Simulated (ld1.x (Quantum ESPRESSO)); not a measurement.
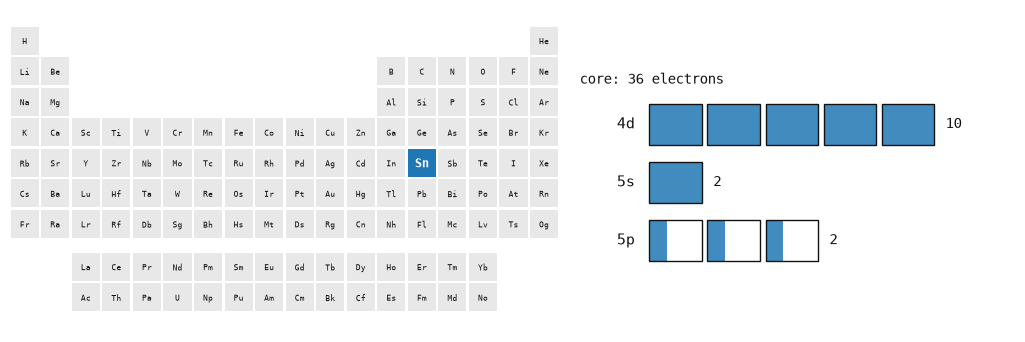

Left, the place of tin in the periodic table; right, the valence shells of the reference configuration: a box for each of the 2l + 1 orbitals, shaded by the share of the shell that is filled, with the electron count at the right.

Pseudopotential generation: Sn (part 1 of 2)

Tin (Sn, Z = 50), core [Kr], reference valence 4d10 5s2 5p2, valence charge 14. Computed at this level: PAW potential, LDA (PZ), fully relativistic, made with ld1.x (Quantum ESPRESSO) 7.5.

## The input
```
 &input
   title='Sn', zed=50., rel=2, dft='PZ', iswitch=3,
   config='[Kr] 4d10 5s2 5p2', rel_dist='average',
   nld=5, rlderiv=3.30, eminld=-4.0, emaxld=5.0, deld=0.02
 /
 &inputp
   pseudotype=3, lpaw=.true., tm=.true., lloc=-2, rcloc=1.25,
   nlcc=.true., new_core_ps=.true.,
   which_augfun='PSQ', rmatch_augfun=0.90,
   file_pseudopw='Sn.UPF', file_wfcaegen='ae.wfc', file_wfcncgen='nc.wfc', file_beta='beta', file_chi='chi', file_wfcusgen='us.wfc'
 /
6
5S  1  0   2.00   0.00  1.50  2.05  0.0
5S  1  0   0.00  -0.50  1.50  2.05  0.0
5P  2  1   2.00   0.00  2.80  3.05  0.0
5P  2  1   0.00   3.65  2.80  3.05  0.0
4D  3  2  10.00   0.00  1.00  1.10  0.0
4D  3  2   0.00  -1.00  1.00  1.10  0.0
 &test
   configts(1)='4d10 5s2 5p2'
 /
```

## Input of the test run
```
 &input
   title='Sn', zed=50., rel=2, dft='PZ', iswitch=2,
   config='[Kr] 4d10 5s2 5p2', rel_dist='average'
 /
 &test
   file_pseudo='Sn.UPF', nconf=8,
   configts(1)='4d10 5s2 5p2',
   configts(2)='4d10 5s2 5p1',
   configts(3)='4d10 5s2 5p0',
   configts(4)='4d10 5s1 5p0',
   configts(5)='4d9 5s2 5p2',
   configts(6)='4d10 5s2 5p1.5',
   configts(7)='4d9 5s2 5p3',
   configts(8)='4d10 5s0 5p0'
 /
```

Run as:
```bash
ld1.x < Sn.in > Sn.out
```

## Log
```
     Program LD1 v.7.5
     --------------------------- All-electron run ----------------------------

     Sn
     dirac relativistic calculation

     atomic number is 50.00
     dft =PZ   lsd =0 sic =0 latt =0  beta=0.20 tr2=1.0E-14
     Exchange-correlation= PZ
                           (   1   1   0   0   0   0   0)
     mesh =1243 r(mesh) = 100.78374 a.u. xmin = -7.00 dx = 0.01250
     1 Ry =  13.60569312 eV, c = 137.03599908

     n l j   nl                  e(Ry)          e(Ha)          e(eV)
     Spin orbit split results
     1 0 0.5 1S 1( 2.00)     -2128.6003     -1064.3001    -28961.0819
     2 0 0.5 2S 1( 2.00)      -321.3159      -160.6579     -4371.7251
     2 1 0.5 2P 1( 2.00)      -300.3002      -150.1501     -4085.7927
     2 1 1.5 2P 1( 4.00)      -283.3730      -141.6865     -3855.4861
     3 0 0.5 3S 1( 2.00)       -61.9693       -30.9846      -843.1351
     3 1 0.5 3P 1( 2.00)       -53.4199       -26.7100      -726.8149
     3 1 1.5 3P 1( 4.00)       -50.3295       -25.1648      -684.7681
     4 0 0.5 4S 1( 2.00)        -9.8155        -4.9078      -133.5467
     4 1 0.5 4P 1( 2.00)        -6.9670        -3.4835       -94.7912
     4 1 1.5 4P 1( 4.00)        -6.4044        -3.2022       -87.1368
     3 2 1.5 3D 1( 4.00)       -35.1611       -17.5805      -478.3908
     3 2 2.5 3D 1( 6.00)       -34.5224       -17.2612      -469.7017
     4 2 1.5 4D 1( 4.00)        -1.9482        -0.9741       -26.5066
     4 2 2.5 4D 1( 6.00)        -1.8711        -0.9356       -25.4576
     5 0 0.5 5S 1( 2.00)        -0.7942        -0.3971       -10.8062
     5 1 0.5 5P 1( 0.67)        -0.3083        -0.1541        -4.1944
     5 1 1.5 5P 1( 1.33)        -0.2741        -0.1371        -3.7296
     Averaged results
     1 0     1S 1( 2.00)     -2128.6003     -1064.3001    -28961.0819
     2 0     2S 1( 2.00)      -321.3159      -160.6579     -4371.7251
     2 1     2P 1( 6.00)      -289.0154      -144.5077     -3932.2550
     3 0     3S 1( 2.00)       -61.9693       -30.9846      -843.1351
     3 1     3P 1( 6.00)       -51.3597       -25.6798      -698.7837
     4 0     4S 1( 2.00)        -9.8155        -4.9078      -133.5467
     4 1     4P 1( 6.00)        -6.5920        -3.2960       -89.6883
     3 2     3D 1(10.00)       -34.7779       -17.3889      -473.1773
     4 2     4D 1(10.00)        -1.9019        -0.9510       -25.8772
     5 0     5S 1( 2.00)        -0.7942        -0.3971       -10.8062
     5 1     5P 1( 2.00)        -0.2855        -0.1428        -3.8845

     final scf error:  5.9E-15 reached in  35 iterations

     Etot =  -12347.324791 Ry,   -6173.662395 Ha, -167993.911990 eV

     Ekin =   12998.343089 Ry,    6499.171545 Ha,  176851.467180 eV
     Encl =  -29983.463337 Ry,  -14991.731668 Ha, -407945.800922 eV
     Eh   =    4957.422695 Ry,    2478.711348 Ha,   67449.171869 eV
     Exc  =    -319.627238 Ry,    -159.813619 Ha,   -4348.750118 eV

     normalization and overlap integrals

     s(1S/1S) =  1.000000  <r> =   0.0291  <r2> =    0.0011  r(max) =   0.0188
     s(2S/2S) =  1.000000  <r> =   0.1252  <r2> =    0.0185  r(max) =   0.1068
     s(2P/2P) =  1.000000  <r> =   0.1058  <r2> =    0.0138  r(max) =   0.0821
     s(2P/2P) =  1.000000  <r> =   0.1112  <r2> =    0.0151  r(max) =   0.0863
     s(3S/3S) =  1.000000  <r> =   0.3397  <r2> =    0.1320  r(max) =   0.3090
     s(3P/3P) =  1.000000  <r> =   0.3303  <r2> =    0.1268  r(max) =   0.2939
     s(3P/3P) =  1.000000  <r> =   0.3415  <r2> =    0.1354  r(max) =   0.3051
     s(4S/4S) =  1.000000  <r> =   0.8183  <r2> =    0.7586  r(max) =   0.7412
     s(4P/4P) =  1.000000  <r> =   0.8653  <r2> =    0.8566  r(max) =   0.7695
     s(4P/4P) =  1.000000  <r> =   0.8956  <r2> =    0.9179  r(max) =   0.7989
     s(3D/3D) =  1.000000  <r> =   0.3127  <r2> =    0.1162  r(max) =   0.2498
     s(3D/3D) =  1.000000  <r> =   0.3163  <r2> =    0.1187  r(max) =   0.2530
     s(4D/4D) =  1.000000  <r> =   1.0924  <r2> =    1.4217  r(max) =   0.8829
     s(4D/4D) =  1.000000  <r> =   1.1075  <r2> =    1.4624  r(max) =   0.8940
     s(5S/5S) =  1.000000  <r> =   2.3844  <r2> =    6.5020  r(max) =   2.0147
     s(5P/5P) =  1.000000  <r> =   3.1149  <r2> =   11.3639  r(max) =   2.4608
     s(5P/5P) =  1.000000  <r> =   3.2724  <r2> =   12.5510  r(max) =   2.5869

     ------------------------ End of All-electron run ------------------------

     --------------------- Generating PAW atomic setup --------------------

      Generating local potential from pseudized AE potential:
      Matching radius rcloc =   1.2500
      Enforcing V''(0)=0 (lloc=-2)

      Local pseudo, rcloc= 1.237 Estimated cut-off energy=    20.86 Ry

      Computing core charge for nlcc:

       r > 0.65 : true rho core
      Core charge pseudized with two Bessel functions
      Integrated core pseudo-charge :  14.26

     Fully relativistic calculation: |psi|^2

     Wfc 5S LC norm =  0.99992694 SC norm =  0.00007222 missing  0.00000084
     Speed at rcutus      0.753 a.u.,  v/c =  0.005493,  (v/c)^2 =  0.00003017

     Wfc 5P LC norm =  0.99995832 SC norm =  0.00004150 missing  0.00000017
     Speed at rcutus      0.372 a.u.,  v/c =  0.002716,  (v/c)^2 =  0.00000738

     Wfc 5P LC norm =  0.99996242 SC norm =  0.00003506 missing  0.00000252
     Speed at rcutus      0.388 a.u.,  v/c =  0.002828,  (v/c)^2 =  0.00000800

     Wfc 4D LC norm =  0.99967703 SC norm =  0.00032296 missing  0.00000000
     Speed at rcutus      2.462 a.u.,  v/c =  0.017968,  (v/c)^2 =  0.00032284

     Wfc 4D LC norm =  0.99968459 SC norm =  0.00031539 missing  0.00000002
     Speed at rcutus      2.479 a.u.,  v/c =  0.018091,  (v/c)^2 =  0.00032728
      Wfc-us  5S rcutus= 2.040  Estimated cut-off energy=    10.75 Ry
      Wfc-us  5S rcutus= 2.040  Estimated cut-off energy=    11.17 Ry
      Wfc-us  5P rcutus= 3.043  Estimated cut-off energy=     8.38 Ry
      Wfc-us  5P rcutus= 3.043  Estimated cut-off energy=     8.31 Ry
      Wfc-us  5P rcutus= 3.043  Estimated cut-off energy=     8.65 Ry
      Wfc-us  5P rcutus= 3.043  Estimated cut-off energy=     8.37 Ry
      Wfc-us  4D rcutus= 1.092  Estimated cut-off energy=    95.65 Ry
      Wfc-us  4D rcutus= 1.092  Estimated cut-off energy=    95.50 Ry
      Wfc-us  4D rcutus= 1.092  Estimated cut-off energy=    98.21 Ry
      Wfc-us  4D rcutus= 1.092  Estimated cut-off energy=    97.78 Ry

     Required augmentation: PSQ   radius:    0.900000

     Q pseudized with Bessel functions
     Expected ecutrho=     488.4882 due to l1=  2   l2=  2

     Estimated PAW energy = -431.852563 Ryd

     The PAW screened D coefficients
     1.77116     1.48176     0.00000     0.00000     0.00000     0.00000
     0.00000     0.00000     0.00000     0.00000
     1.48176     1.23983     0.00000     0.00000     0.00000     0.00000
     0.00000     0.00000     0.00000     0.00000
     0.00000     0.00000     0.73106     0.00000     0.80875     0.00000
     0.00000     0.00000     0.00000     0.00000
     0.00000     0.00000     0.00000     0.66352     0.00000     0.82385
     0.00000     0.00000     0.00000     0.00000
     0.00000     0.00000     0.80875     0.00000     1.10753     0.00000
     0.00000     0.00000     0.00000     0.00000
     0.00000     0.00000     0.00000     0.82385     0.00000     1.22401
     0.00000     0.00000     0.00000     0.00000
     0.00000     0.00000     0.00000     0.00000     0.00000     0.00000
    -2.83824     0.00000    -1.94020     0.00000
     0.00000     0.00000     0.00000     0.00000     0.00000     0.00000
     0.00000    -2.67950     0.00000    -1.84838
     0.00000     0.00000     0.00000     0.00000     0.00000     0.00000
    -1.94020     0.00000    -1.32574     0.00000
     0.00000     0.00000     0.00000     0.00000     0.00000     0.00000
     0.00000    -1.84838     0.00000    -1.27441

     The PAW descreened D coefficients (US)
     1.15428     0.94842     0.00000     0.00000     0.00000     0.00000
     0.00000     0.00000     0.00000     0.00000
     0.94842     0.77929     0.00000     0.00000     0.00000     0.00000
     0.00000     0.00000     0.00000     0.00000
     0.00000     0.00000     0.45570     0.00000     0.40384     0.00000
     0.00000     0.00000     0.00000     0.00000
     0.00000     0.00000     0.00000     0.42690     0.00000     0.37438
     0.00000     0.00000     0.00000     0.00000
     0.00000     0.00000     0.40384     0.00000     0.41190     0.00000
     0.00000     0.00000     0.00000     0.00000
     0.00000     0.00000     0.00000     0.37438     0.00000     0.33530
     0.00000     0.00000     0.00000     0.00000
     0.00000     0.00000     0.00000     0.00000     0.00000     0.00000
    -2.73212     0.00000    -1.84533     0.00000
     0.00000     0.00000     0.00000     0.00000     0.00000     0.00000
     0.00000    -2.62085     0.00000    -1.78881
     0.00000     0.00000     0.00000     0.00000     0.00000     0.00000
    -1.84533     0.00000    -1.24524     0.00000
     0.00000     0.00000     0.00000     0.00000     0.00000     0.00000
     0.00000    -1.78881     0.00000    -1.21997

     ------------------- End of pseudopotential generation -------------------

     --------------------------- All-electron run ----------------------------

     Sn
     dirac relativistic calculation

     atomic number is 50.00
     dft = SLA  PZ   NOGX NOGC   lsd =0 sic =0 latt =0  beta=0.20 tr2=1.0E-14
     Exchange-correlation=  SLA  PZ   NOGX NOGC
                           (   1   1   0   0   0   0   0)
     mesh =1243 r(mesh) = 100.78374 a.u. xmin = -7.00 dx = 0.01250
     1 Ry =  13.60569312 eV, c = 137.03599908

     n l j   nl                  e(Ry)          e(Ha)          e(eV)
     Spin orbit split results
     1 0 0.5 1S 1( 2.00)     -2128.6003     -1064.3001    -28961.0819
     2 0 0.5 2S 1( 2.00)      -321.3159      -160.6579     -4371.7251
     2 1 0.5 2P 1( 2.00)      -300.3002      -150.1501     -4085.7927
     2 1 1.5 2P 1( 4.00)      -283.3730      -141.6865     -3855.4861
     3 0 0.5 3S 1( 2.00)       -61.9693       -30.9846      -843.1351
     3 1 0.5 3P 1( 2.00)       -53.4199       -26.7100      -726.8149
     3 1 1.5 3P 1( 4.00)       -50.3295       -25.1648      -684.7681
     4 0 0.5 4S 1( 2.00)        -9.8155        -4.9078      -133.5467
     4 1 0.5 4P 1( 2.00)        -6.9670        -3.4835       -94.7912
     4 1 1.5 4P 1( 4.00)        -6.4044        -3.2022       -87.1368
     3 2 1.5 3D 1( 4.00)       -35.1611       -17.5805      -478.3908
     3 2 2.5 3D 1( 6.00)       -34.5224       -17.2612      -469.7017
     4 2 1.5 4D 1( 4.00)        -1.9482        -0.9741       -26.5066
     4 2 2.5 4D 1( 6.00)        -1.8711        -0.9356       -25.4576
     5 0 0.5 5S 1( 2.00)        -0.7942        -0.3971       -10.8062
     5 1 0.5 5P 1( 0.67)        -0.3083        -0.1541        -4.1944
     5 1 1.5 5P 1( 1.33)        -0.2741        -0.1371        -3.7296
     Averaged results
     1 0     1S 1( 2.00)     -2128.6003     -1064.3001    -28961.0819
     2 0     2S 1( 2.00)      -321.3159      -160.6579     -4371.7251
     2 1     2P 1( 6.00)      -289.0154      -144.5077     -3932.2550
     3 0     3S 1( 2.00)       -61.9693       -30.9846      -843.1351
     3 1     3P 1( 6.00)       -51.3597       -25.6798      -698.7837
     4 0     4S 1( 2.00)        -9.8155        -4.9078      -133.5467
     4 1     4P 1( 6.00)        -6.5920        -3.2960       -89.6883
     3 2     3D 1(10.00)       -34.7779       -17.3889      -473.1773
     4 2     4D 1(10.00)        -1.9019        -0.9510       -25.8772
     5 0     5S 1( 2.00)        -0.7942        -0.3971       -10.8062
     5 1     5P 1( 2.00)        -0.2855        -0.1428        -3.8845

     final scf error:  5.9E-15 reached in  35 iterations

     Etot =  -12347.324791 Ry,   -6173.662395 Ha, -167993.911990 eV

     Ekin =   12998.343089 Ry,    6499.171545 Ha,  176851.467180 eV
     Encl =  -29983.463337 Ry,  -14991.731668 Ha, -407945.800922 eV
     Eh   =    4957.422695 Ry,    2478.711348 Ha,   67449.171869 eV
     Exc  =    -319.627238 Ry,    -159.813619 Ha,   -4348.750118 eV

     normalization and overlap integrals

     s(1S/1S) =  1.000000  <r> =   0.0291  <r2> =    0.0011  r(max) =   0.0188
     s(2S/2S) =  1.000000  <r> =   0.1252  <r2> =    0.0185  r(max) =   0.1068
     s(2P/2P) =  1.000000  <r> =   0.1058  <r2> =    0.0138  r(max) =   0.0821
     s(2P/2P) =  1.000000  <r> =   0.1112  <r2> =    0.0151  r(max) =   0.0863
     s(3S/3S) =  1.000000  <r> =   0.3397  <r2> =    0.1320  r(max) =   0.3090
     s(3P/3P) =  1.000000  <r> =   0.3303  <r2> =    0.1268  r(max) =   0.2939
     s(3P/3P) =  1.000000  <r> =   0.3415  <r2> =    0.1354  r(max) =   0.3051
     s(4S/4S) =  1.000000  <r> =   0.8183  <r2> =    0.7586  r(max) =   0.7412
     s(4P/4P) =  1.000000  <r> =   0.8653  <r2> =    0.8566  r(max) =   0.7695
     s(4P/4P) =  1.000000  <r> =   0.8956  <r2> =    0.9179  r(max) =   0.7989
     s(3D/3D) =  1.000000  <r> =   0.3127  <r2> =    0.1162  r(max) =   0.2498
     s(3D/3D) =  1.000000  <r> =   0.3163  <r2> =    0.1187  r(max) =   0.2530
     s(4D/4D) =  1.000000  <r> =   1.0924  <r2> =    1.4217  r(max) =   0.8829
     s(4D/4D) =  1.000000  <r> =   1.1075  <r2> =    1.4624  r(max) =   0.8940
     s(5S/5S) =  1.000000  <r> =   2.3844  <r2> =    6.5020  r(max) =   2.0147
     s(5P/5P) =  1.000000  <r> =   3.1149  <r2> =   11.3639  r(max) =   2.4608
     s(5P/5P) =  1.000000  <r> =   3.2724  <r2> =   12.5510  r(max) =   2.5869

     ------------------------ End of All-electron run ------------------------

     Computing logarithmic derivative in   3.30107
     Computing logarithmic derivative in   3.30107
     Computing the partial wave expansion
     R is outside the sphere for l=    0 j= 0.50
     R is outside the sphere for l=    0 j= 0.50
     R is outside the sphere for l=    1 j= 0.50
     R is outside the sphere for l=    1 j= 0.50
     R is outside the sphere for l=    1 j= 1.50
     R is outside the sphere for l=    1 j= 1.50
     R is outside the sphere for l=    2 j= 1.50
     R is outside the sphere for l=    2 j= 1.50
     R is outside the sphere for l=    2 j= 2.50
     R is outside the sphere for l=    2 j= 2.50

     ---------------------- Testing the pseudopotential ----------------------

     Sn
     dirac relativistic calculation

     atomic number is 50.00   valence charge is 14.00
     dft = SLA  PZ   NOGX NOGC   lsd =0 sic =0 latt =0  beta=0.20 tr2=1.0E-14
     mesh =1243 r(mesh) = 100.78374 xmin = -7.00 dx = 0.01250

     n l  j  nl             e AE (Ry)       e PS (Ry)    De AE-PS (Ry)
     3 2 1.5 4D   1( 4.00)       -1.94820       -1.94825        0.00005
     3 2 2.5 4D   1( 6.00)       -1.87110       -1.87121        0.00011
     1 0 0.5 5S   1( 2.00)       -0.79424       -0.79428        0.00004
     2 1 0.5 5P   1( 0.67)       -0.30828       -0.30830        0.00002
     2 1 1.5 5P   1( 1.33)       -0.27412       -0.27414        0.00002

     eps = 9.4E-15  iter =  9

     Etot =  -12347.324791 Ry,   -6173.662395 Ha, -167993.911990 eV
     Etotps =  -431.853438 Ry,    -215.926719 Ha,   -5875.665357 eV

     Ekin =     258.153473 Ry,     129.076737 Ha,    3512.356938 eV
     Encl =    -491.237055 Ry,    -245.618527 Ha,   -6683.620616 eV
     Ehrt =     120.857301 Ry,      60.428650 Ha,    1644.347348 eV
     Ecxc =    -319.627158 Ry,    -159.813579 Ha,   -4348.749028 eV
     (Ecc =     -34.505407 Ry,     -17.252703 Ha,    -469.469972 eV)

     ---------------------- End of pseudopotential test ----------------------
```

## Output of the test run (extracts)
```
     ---------------------- Testing the pseudopotential ----------------------

     Sn
     dirac relativistic calculation

     atomic number is 50.00   valence charge is 14.00
     dft =SLA  PZ   NOGX NOGC   lsd =0 sic =0 latt =0  beta=0.20 tr2=1.0E-14
     mesh =1243 r(mesh) = 100.78374 xmin = -7.00 dx = 0.01250

     n l  j  nl             e AE (Ry)       e PS (Ry)    De AE-PS (Ry)
     3 2 1.5 4D   1( 4.00)       -1.94820       -1.94825        0.00005
     3 2 2.5 4D   1( 6.00)       -1.87110       -1.87121        0.00011
     1 0 0.5 5S   1( 2.00)       -0.79424       -0.79428        0.00004
     2 1 0.5 5P   1( 0.67)       -0.30828       -0.30830        0.00002
     2 1 1.5 5P   1( 1.33)       -0.27412       -0.27414        0.00002

     eps = 9.4E-15  iter =  9

     Etot =  -12347.324791 Ry,   -6173.662395 Ha, -167993.911990 eV
     Etotps =  -431.853438 Ry,    -215.926719 Ha,   -5875.665357 eV

     Ekin =     258.153473 Ry,     129.076737 Ha,    3512.356938 eV
     Encl =    -491.237055 Ry,    -245.618527 Ha,   -6683.620617 eV
     Ehrt =     120.857301 Ry,      60.428650 Ha,    1644.347348 eV
     Ecxc =    -319.627158 Ry,    -159.813579 Ha,   -4348.749028 eV
     (Ecc =     -34.505407 Ry,     -17.252703 Ha,    -469.469972 eV)

     ---------------------- End of pseudopotential test ----------------------

     ---------------------- Testing the pseudopotential ----------------------

     Sn
     dirac relativistic calculation

     atomic number is 50.00   valence charge is 14.00
     dft =SLA  PZ   NOGX NOGC   lsd =0 sic =0 latt =0  beta=0.20 tr2=1.0E-14
     mesh =1243 r(mesh) = 100.78374 xmin = -7.00 dx = 0.01250

     n l  j  nl             e AE (Ry)       e PS (Ry)    De AE-PS (Ry)
     3 2 1.5 4D   1( 4.00)       -2.53872       -2.53894        0.00022
     3 2 2.5 4D   1( 6.00)       -2.46141       -2.46168        0.00027
     1 0 0.5 5S   1( 2.00)       -1.33435       -1.33427       -0.00008
     2 1 0.5 5P   1( 0.33)       -0.80372       -0.80369       -0.00003
     2 1 1.5 5P   1( 0.67)       -0.76002       -0.75999       -0.00002

     eps = 3.3E-15  iter = 11

     Etot =  -12346.802072 Ry,   -6173.401036 Ha, -167986.800048 eV
     Etotps =  -431.330743 Ry,    -215.665372 Ha,   -5868.553730 eV
     dEtot_ae =       0.522718 Ry
     dEtot_ps =       0.522695 Ry,   Delta E=       0.000023 Ry

     Ekin =     257.609718 Ry,     128.804859 Ha,    3504.958769 eV
     Encl =    -482.759610 Ry,    -241.379805 Ha,   -6568.279102 eV
     Ehrt =     113.018110 Ry,      56.509055 Ha,    1537.689724 eV
     Ecxc =    -319.198962 Ry,    -159.599481 Ha,   -4342.923121 eV
     (Ecc =     -34.505407 Ry,     -17.252703 Ha,    -469.469972 eV)

     ---------------------- End of pseudopotential test ----------------------
```

(Continued in part 2.) Outcome of the run: generated.

Cost: the run behind this needed 1.7 s of wall time on one thread (processor not recorded).
